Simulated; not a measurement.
# Calculations on BPNH7

### Relaxation

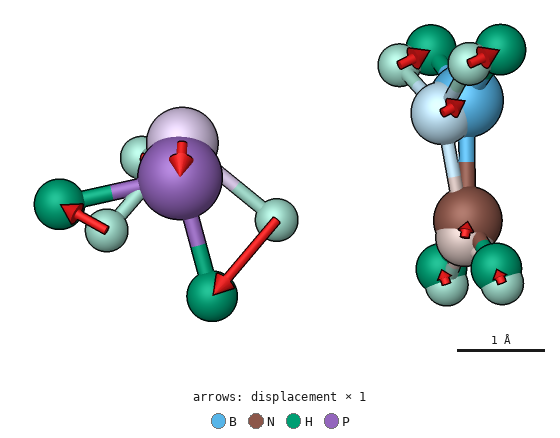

This is a relaxation of BPNH7. The starting structure is drawn faded, the final one solid; red arrows show the displacements, at their true length. The two geometries are superimposed by the best rigid fit.

Style: ball-and-stick. Shown face on.

The run was meant to prepare an end point of a later path (reaction) calculation, from a guessed geometry; whether the relaxed structure still is that end point isn't judged here.

Level of theory: RKS r2SCAN/def2-SVP. (no spin polarisation; force threshold 0.03 eV/Å; at most 50 steps)

**Atoms of which element are displaced furthest, and by how much?**

Hydrogen: up to 1.21 Å, against 0.47 Å for phosphorus.

**What did the optimiser do to the structure, and how much energy did it gain?**

An H atom moves most after the best rigid fit: 1.21 Å. Largest moves by element: H 1.21 Å, P 0.47 Å, B 0.34 Å, N 0.21 Å. Near-neighbour distances that change, for instance: B–N 1.467 → 1.392 Å, H–P 1.424 → 1.429 Å. After 27 accepted moves (32 points after the start) the energy has fallen by 26.6 kJ/mol. The largest force component goes from 2.4 to 0.019 eV/Å. The line search rejected the trial steps at points 3, 11, 13, 17, 30 of the run, counted from 0. The forces were under the threshold at step 7 (counted from 0), but the run went on from there.

Limits of the set-up: the start holds two separate molecules, 2.3 Å apart at their closest, whose relative position is a soft coordinate and is computed without a dispersion correction.

### Relaxation

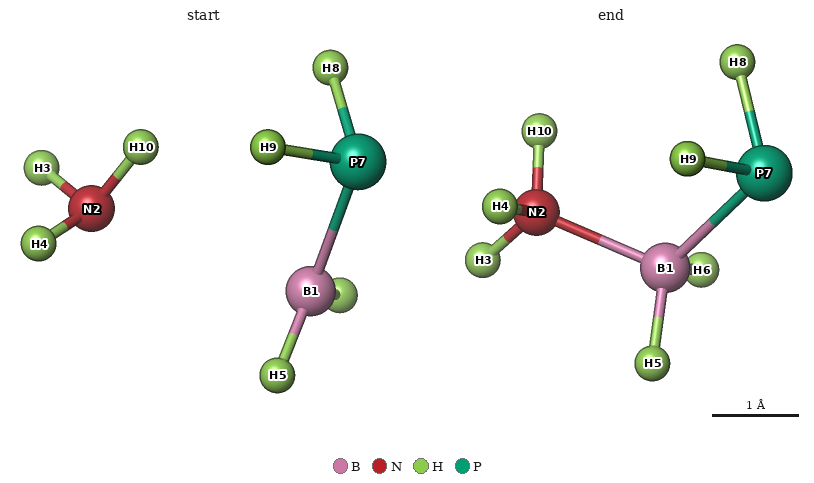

The structure of BPNH7 before (left) and after (right) a relaxation, at one scale.

Style: ball-and-stick. Shown at a tilt.

The run was meant to prepare an end point of a later path (reaction) calculation, from a guessed geometry; whether the relaxed structure still is that end point isn't judged here.

The calculation used an electronic-structure code, RKS r2SCAN/def2-SVP.

Input file:
```yaml
crystal:
  periodic: [false, false, false]
  atoms:
    - { symbol: B, position_ang: [-0.053222, 0.56303, -0.359357] }
    - { symbol: "N", position_ang: [-0.144798, -0.158138, 2.276164] }
    - { symbol: H, position_ang: [-0.809818, -0.613423, 2.905556] }
    - { symbol: H, position_ang: [0.782847, -0.209612, 2.701943] }
    - { symbol: H, position_ang: [1.092212, 0.196927, -0.43507] }
    - { symbol: H, position_ang: [-0.948287, -0.079761, -0.846485] }
    - { symbol: P, position_ang: [-0.406763, 2.378704, 0.081263] }
    - { symbol: H, position_ang: [-1.644708, 2.304897, 0.779793] }
    - { symbol: H, position_ang: [0.434436, 2.62705, 1.203133] }
    - { symbol: H, position_ang: [-0.3926, 0.848627, 2.219661] }
basis:
  gaussian: { orbitals: def2-SVP }
hamiltonian:
  xc: r2scan
relax:
  f_tol: 0.03
  max_steps: 50
```

Run as
```bash
dft run input.yaml --threads 2 --pin off --max-ram 3072MiB --backend cpu --events-out ev --progress --plain --runs-dir out
```

What changed between the two?

Answer. Over 12 accepted moves (14 points after the start) the energy falls by 27.7 kcal/mol. Largest force component: 0.83 eV/Å at the start, 0.029 eV/Å at the end. The line search rejected the trial steps at points 5, 11 of the run, counted from 0. The forces were under the threshold at step 12 (counted from 0), but the run went on from there. The atom that moves furthest after the best rigid fit is H3 (1.15 Å). By element the largest moves are H 1.15 Å, B 0.67 Å, N 0.44 Å, P 0.15 Å. Among the contacts that change: B1–N2 2.734 → 1.637 Å, B1–P7 1.902 → 1.965 Å, B1–H5 1.205 → 1.221 Å, N2–H10 1.038 → 1.023 Å. New bonds form, among them: B1–N2 (2.73 → 1.64 Å). Bond angles that change, for instance: H5–B1–H6 121.2° → 113.0°, H5–B1–P7 118.8° → 110.9°, H6–B1–P7 117.7° → 110.8°.

Limits of the set-up: the start holds two separate molecules, 2.2 Å apart at their closest, whose relative position is a soft coordinate and is computed without a dispersion correction.

### Path

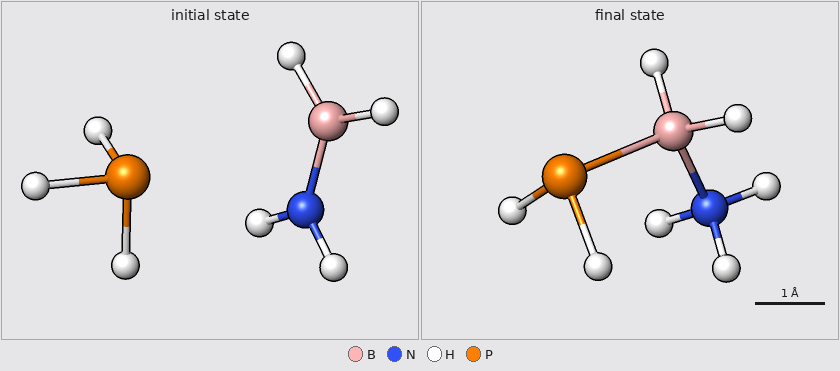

The two relaxed end points of a path for BPNH$_{7}$, made up at the start of BNH4 and PH3. A ball-and-stick model, seen at a tilt.

Level of theory: RKS r2SCAN/def2-SVP.

Run with 5 movable images; climbing image; force threshold 0.05 eV/Å; iteration limit 60.

Start:
```xyz
10

B     0.1025   -0.5997    0.0792
N     0.0505   -0.6833    1.4681
H    -0.8152   -0.7289    1.9937
H     0.8766   -0.7120    2.0542
H     1.1795   -0.5633   -0.4669
H    -0.9345   -0.5741   -0.5423
P    -0.1855    2.8445    1.1171
H    -1.4979    2.3332    0.8792
H    -0.6811    4.1406    1.4682
H    -0.1855    2.4012    2.4761
```

End:
```xyz
10

B    -0.1446    0.4529    0.2671
N    -0.1326   -0.0115    1.8365
H    -0.0069   -1.0227    1.9408
H     0.6220    0.4530    2.3474
H     0.9379    0.1132   -0.1851
H    -1.0826   -0.1392   -0.2444
P    -0.3861    2.3981    0.1245
H    -1.4786    2.5584    1.0453
H     0.5895    2.8108    1.0966
H    -1.0087    0.2452    2.2980
```

**Predict the minimum-energy path and its barrier.**

The highest point, image 4, lies 35.2 kcal/mol above the start and 36.6 kcal/mol above the end; the end is at −1.4 kcal/mol relative to the start. Breaking: P7–H10 (1.43 → 1.70 at the top → 3.12 Å). Forming: B1–P7 (3.61 → 2.20 at the top → 1.97 Å), N2–H10 (3.25 → 1.44 at the top → 1.02 Å). The band converged in 25 iterations. The largest component of the band force went from 14 to 0.023 eV/Å. The climbing image converged on the top of the path. Its vibrational analysis gives one imaginary mode (1141i cm⁻¹), as a transition state must have.

Energies of the converged images:

| image | path (Å) | E (kcal/mol) |
| --- | --- | --- |
| 0 | 0.00 | 0.0 |
| 1 | 1.14 | 0.3 |
| 2 | 2.28 | 0.6 |
| 3 | 3.42 | 5.1 |
| 4 | 4.56 | 35.2 |
| 5 | 5.72 | 0.8 |
| 6 | 6.89 | -1.4 |

The geometry at the top of the path:

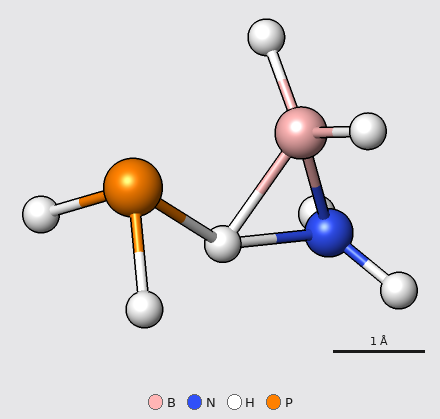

Limits of the set-up: the start holds two separate molecules, 3.2 Å apart at their closest, whose relative position is a soft coordinate and is computed without a dispersion correction.

Cost: 83 s on 2 threads of AMD EPYC 9R45 96-Core Processor (Zen 5), with other jobs on the host, peak memory 0.15 GiB.
